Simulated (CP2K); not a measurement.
# GFN1-xTB run of ZnBNHCl (SMILES Cl[B]1[NH][Zn]1)

What is the vertical electron affinity of ZnBNHCl at GFN1-xTB? 

The calculation is run with CP2K 2026.2.

4 further runs of the same task are left out: 4 set aside as unsound or not needed.

## Step 1: The structure to begin with

ZnBNHCl: 5 atoms, total charge 0, spin state singlet. SMILES: `Cl[B]1[NH][Zn]1`. The shape comes from a force field and isn't a relaxed structure.

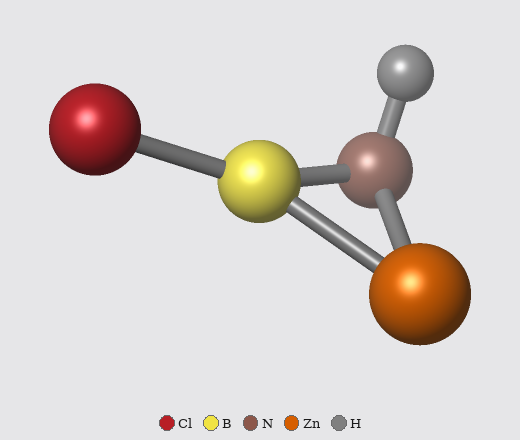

Viewed from a chosen angle; chlorine red, boron yellow, nitrogen brown, zinc orange, hydrogen grey.

## Step 2: The energy at GFN1-xTB

Input file molecule.xyz:

```xyz
5

Cl     0.619400    -1.314800     1.934900
B     -0.065100    -0.363700     0.449200
N     -0.160300     0.908100    -0.399000
Zn    -1.196500    -0.416200    -1.325100
H      0.852300     1.112900    -0.701400
```

Input file calc.inp:

```
&FORCE_EVAL
    METHOD Quickstep
    &DFT
        CHARGE 0
        MULTIPLICITY 1
        &QS
            METHOD XTB
            EPS_DEFAULT 1.0E-10
            &XTB
                GFN_TYPE TBLITE
                &TBLITE
                    METHOD GFN1
                &END
                CHECK_ATOMIC_CHARGES F
            &END
        &END
        &POISSON
            PERIODIC NONE
            POISSON_SOLVER ANALYTIC
        &END
        # self-consistent field
        &SCF
            SCF_GUESS ATOMIC
            EPS_SCF 1.0E-06
            MAX_SCF 150
            ADDED_MOS 8
            &DIAGONALIZATION
                ALGORITHM STANDARD
            &END
            &MIXING
                METHOD DIRECT_P_MIXING
                ALPHA 0.4
            &END
            &SMEAR ON
                METHOD FERMI_DIRAC
                ELECTRONIC_TEMPERATURE [K] 300
            &END
        &END
        &PRINT
            &MOMENTS
                PERIODIC F
                REFERENCE COM
                MAX_MOMENT 1
            &END
            &MO ON
                ENERGIES T
                OCCUPATION_NUMBERS T
                NDIGITS 6
                &EACH
                    QS_SCF 0
                &END
                ADD_LAST NUMERIC
            &END
            &HIRSHFELD OFF
            &END
        &END
    &END
    # atoms, cell and kinds
    &SUBSYS
        &CELL
            ABC [angstrom] 10 10.4 11.3
            PERIODIC NONE
        &END
        &TOPOLOGY
            COORD_FILE_NAME molecule.xyz
            COORD_FILE_FORMAT XYZ
            &CENTER_COORDINATES
            &END
        &END
    &END
&END

&GLOBAL
    PROJECT_NAME calc
    RUN_TYPE ENERGY
    PRINT_LEVEL MEDIUM
&END
```

On the command line:

```
OMP_NUM_THREADS=1 cp2k.psmp -i calc.inp > calc.out 2>&1
```

What it wrote:

```text
CP2K| version string:                                       CP2K version 2026.2
 CP2K| Input file name                                                  calc.inp

 GLOBAL| Basis set file name                                           BASIS_SET
 GLOBAL| Potential file name                                           POTENTIAL
 GLOBAL| Coordinate file name                                       molecule.xyz
 GLOBAL| Method name                                                        CP2K
 GLOBAL| Project name                                                       calc
 GLOBAL| Run type                                                         ENERGY
 GLOBAL| FFT library                                                       FFTW3
 GLOBAL| Diagonalization library                                       ScaLAPACK
 GLOBAL| Global print level                                               MEDIUM
 GLOBAL| Total number of message passing processes                             1
 GLOBAL| Number of threads for this process                                    1
 GLOBAL| CPU model name                          Intel(R) Xeon(R) Platinum 8488C

 CELL| Volume [angstrom^3]:                                          1175.200000
 CELL| Vector a [angstrom]:      10.000     0.000     0.000   |a| =    10.000000
 CELL| Vector b [angstrom]:       0.000    10.400     0.000   |b| =    10.400000
 CELL| Vector c [angstrom]:       0.000     0.000    11.300   |c| =    11.300000
 CELL| Angle (b,c), alpha [degree]:                                    90.000000
 CELL| Angle (a,c), beta  [degree]:                                    90.000000
 CELL| Angle (a,b), gamma [degree]:                                    90.000000
 CELL| Numerically orthorhombic:                                             YES
 CELL| Periodicity                                                          NONE

 GENERATE|  Preliminary Number of Bonds generated:                             0
 GENERATE|  Achieved consistency in connectivity generation.

                  #####   #####        #     #   #     #       #
                 #     # #     #      #    ##### #     #   # #####  ####
                 #     # #           #       #   ###   #       #   #    #
                 #     #  #####     #        #   #  #  #   #   #   ######
                 #   # #       #   #         #   #   # #   #   #   #
                 #    #  #     #  #          #   #  #  # # #   #    #   #
                  #### #  #####  #           #   ###   ##  #   #     ###

                                   GFN1-xTB
                                 Version 0.0

 xTB| Parameter file                                             xTB1_parameters
 xTB| Basis expansion STO-NG                                                   6
 xTB| Basis expansion STO-NG for Hydrogen                                      4
 xTB| Repulsive pair potential accuracy                               0.1000E-09
 xTB| Repulsive enhancement factor                                      0.000000
 xTB| Halogen interaction potential                                            T
 xTB| Halogen interaction potential cutoff radius                         20.000
 xTB| Nonbonded interactions                                                   F
 xTB| vdW potential type:                                              DFTD3(BJ)
 xTB| D3 Dispersion: Parameter                                         dftd3.dat
 xTB| Huckel constants ks kp kd                        1.850     2.250     2.000
 xTB| Huckel constants ksp k2sh                                  2.080     2.850
 xTB| Mataga-Nishimoto exponent                                            2.000
 xTB| Repulsion potential exponent                                         1.500
 xTB| Coordination number scaling kcn(s) kcn(p) kc     0.006    -0.003    -0.005
 xTB| Electronegativity scaling                                           -0.007
 xTB| Halogen potential scaling kxr kx2                          1.300     0.440
 xTB| SCC mixer:                                                       AUTO
 xTB| tblite accuracy:                                                 1.000E+00
 xTB| tblite SCC mixer damping:                                            0.400
 xTB| tblite SCC mixer iterations:                                           250
 xTB| tblite SCC mixer memory:                                               250
 xTB| tblite SCC mixer solver:                                         GVD
 xTB| tblite SCC mixer omega0:                                         1.000E-02
 xTB| tblite SCC mixer min weight:                                     1.000E+00
 xTB| tblite SCC mixer max weight:                                     1.000E+05
 xTB| tblite SCC mixer weight factor:                                  1.000E-02

 ATOMIC KIND INFORMATION

  1. Atomic kind: Cl                                    Number of atoms:       1

     Orbital Basis Set                                                 Cl_STO-6G

       Number of orbital shell sets:                                           3
       Number of orbital shells:                                               3
       Number of primitive Cartesian functions:                               16
       Number of Cartesian basis functions:                                   10
       Number of spherical basis functions:                                    9
       Norm type:                                                              3

     AE Potential information for                                       Chlorine
       Gaussian exponent of the core charge distribution:               2.040608
       Electronic configuration (s p d ...):                       2   5   0   0

[... 117 lines left out ...]
 POISSON| Solver                                                        ANALYTIC
 POISSON| Periodicity                                                       NONE

 Extrapolation method: initial_guess

 Number of electrons:                                                         18
 Number of occupied orbitals:                                                  9
 Number of molecular orbitals:                                                23

 Number of orbital functions:                                                 23
 Number of independent orbital functions:                                     23

 SCF WAVEFUNCTION OPTIMIZATION

  Step     Update method      Time    Convergence         Total energy    Change
  ------------------------------------------------------------------------------
     1 TBLite/Diag 0.40E+00    0.0     1.59818645        -8.9361722067 -8.94E+00
     2 TBLite/Diag 0.40E+00    0.0     1.59539124        -9.6645407369 -7.28E-01
     3 TBLite/Diag 0.40E+00    0.0     0.25263838        -9.8910714707 -2.27E-01
     4 TBLite/Diag 0.40E+00    0.0     0.08758069        -9.9968625389 -1.06E-01
     5 TBLite/Diag 0.40E+00    0.0     0.11930008       -10.0865898529 -8.97E-02
     6 TBLite/Diag 0.40E+00    0.0     0.15712268       -10.0134116240  7.32E-02
     7 TBLite/Diag 0.40E+00    0.0     0.10804328       -10.0938124258 -8.04E-02
     8 TBLite/Diag 0.40E+00    0.0     0.27477253       -10.1277863630 -3.40E-02
     9 TBLite/Diag 0.40E+00    0.0     0.12166532       -10.1137191736  1.41E-02
    10 TBLite/Diag 0.40E+00    0.0     0.02963459       -10.1188810659 -5.16E-03
    11 TBLite/Diag 0.40E+00    0.0     0.13080803       -10.1282411044 -9.36E-03
    12 TBLite/Diag 0.40E+00    0.0     0.06570532       -10.1284512251 -2.10E-04
    13 TBLite/Diag 0.40E+00    0.0     0.00193806       -10.1284461094  5.12E-06
    14 TBLite/Diag 0.40E+00    0.0     0.03425391       -10.1287732824 -3.27E-04
    15 TBLite/Diag 0.40E+00    0.0     0.00055718       -10.1287719268  1.36E-06
    16 TBLite/Diag 0.40E+00    0.0     0.00574569       -10.1287855320 -1.36E-05
    17 TBLite/Diag 0.40E+00    0.0     0.00117855       -10.1287864532 -9.21E-07
    18 TBLite/Diag 0.40E+00    0.0     0.00023631       -10.1287864586 -5.34E-09
    19 TBLite/Diag 0.40E+00    0.0     0.00018013       -10.1287864672 -8.58E-09
    20 TBLite/Diag 0.40E+00    0.0     0.00002239       -10.1287864674 -2.72E-10
    21 TBLite/Diag 0.40E+00    0.0     0.00000049       -10.1287864674 -1.33E-13

  *** SCF run converged in    21 steps ***

  Core Hamiltonian energy:                                    -10.19322957902818
  Repulsive potential energy:                                   0.03274320398826
  Electrostatic energy:                                         0.03323608446795
  Self-consistent dispersion energy:                            0.00000000000000
  Non-self consistent dispersion energy:                       -0.00153617005399
  Correction for halogen bonding:                               0.00000000000000
  Electronic entropic energy:                                  -0.00000000680148
  Fermi energy:                                                -0.31732412719998

  Total energy:                                               -10.12878646742744
  Total energy (extrapolated to T->0):                        -10.12878646402670

 MULLIKEN POPULATION ANALYSIS

  # Atom   Element   Kind        Atomic population                    Net charge
       1     Cl         1                 7.176065                     -0.176065
       2     B          2                 2.632223                      0.367777
       3     N          3                 5.558783                     -0.558783
       4     Zn         4                 1.824115                      0.175885
       5     H          5                 0.808814                      0.191186
 # Total charge                          18.000000                     -0.000000

 TB_DIPOLE| Dipole type                                             non-periodic
 TB_DIPOLE| Ref. Point [Bohr]       8.90316694       9.06373496       9.81019091
 TB_DIPOLE| Moment [a.u.]          -0.17181940      -0.51047874      -0.60409119
 TB_DIPOLE| Moment [Debye]         -0.43672130      -1.29750742      -1.53544649
 TB_DIPOLE| Derivative [a.u.]       0.00000000       0.00000000       0.00000000

 MO| EIGENVALUES AND OCCUPATION NUMBERS
 MO|
 MO|  Index      Eigenvalue [a.u.]        Eigenvalue [eV]             Occupation
 MO|      1              -0.902657             -24.562546               2.000000
 MO|      2              -0.699207             -19.026385               2.000000
 MO|      3              -0.554363             -15.084994               2.000000
[... 19 lines of this table left out ...]
 MO|     23               0.385995              10.503455               0.000000
 MO| Sum:                                                              18.000000
 MO| E(Fermi):           -0.317324 a.u.         -8.634829 eV

 ENERGY| Total FORCE_EVAL ( QS ) energy [hartree]            -10.128786467427435

 MEMORY| Estimated peak process memory [MiB]                                 192

 -------------------------------------------------------------------------------
 ----                             MULTIGRID INFO                            ----
 -------------------------------------------------------------------------------
 total grid count     :          4032              cutoff [a.u.]            1.00

 -------------------------------------------------------------------------------
 -                                                                             -
 -                                T I M I N G                                  -
 -                                                                             -
 -------------------------------------------------------------------------------
 SUBROUTINE                       CALLS  ASD         SELF TIME        TOTAL TIME
                                MAXIMUM       AVERAGE  MAXIMUM  AVERAGE  MAXIMUM
 CP2K                                 1  1.0    0.004    0.004    0.045    0.045
 qs_energies                          1  2.0    0.000    0.000    0.034    0.034
 scf_env_do_scf                       1  3.0    0.000    0.000    0.031    0.031
 scf_env_do_scf_inner_loop           21  4.0    0.002    0.002    0.031    0.031
 qs_scf_new_mos                      21  5.0    0.000    0.000    0.026    0.026
 calculate_dm_sparse                 22  6.0    0.000    0.000    0.013    0.013
 cp_dbcsr_plus_fm_fm_t               22  7.0    0.000    0.000    0.013    0.013
 dbcsr_multiply_generic              22  8.0    0.001    0.001    0.010    0.010
 copy_dbcsr_to_fm                    43  6.4    0.000    0.000    0.006    0.006
 make_m2s                            44  9.0    0.000    0.000    0.006    0.006
 qs_init_subsys                       1  2.0    0.002    0.002    0.005    0.005
 eigensolver                         22  6.0    0.001    0.001    0.005    0.005
 dbcsr_complete_redistribute         87  8.2    0.002    0.002    0.005    0.005
 qs_diis_b_step                      20  6.0    0.000    0.000    0.004    0.004
 cp_fm_syevd                         22  7.0    0.000    0.000    0.004    0.004
 -------------------------------------------------------------------------------

 -------------------------------------------------------------------------------
```

Wall time 1 s (1 thread of Intel Xeon Platinum 8488C (Sapphire Rapids), shared host); peak memory 0.19 GiB.

(Continued in part 2 of 2.)
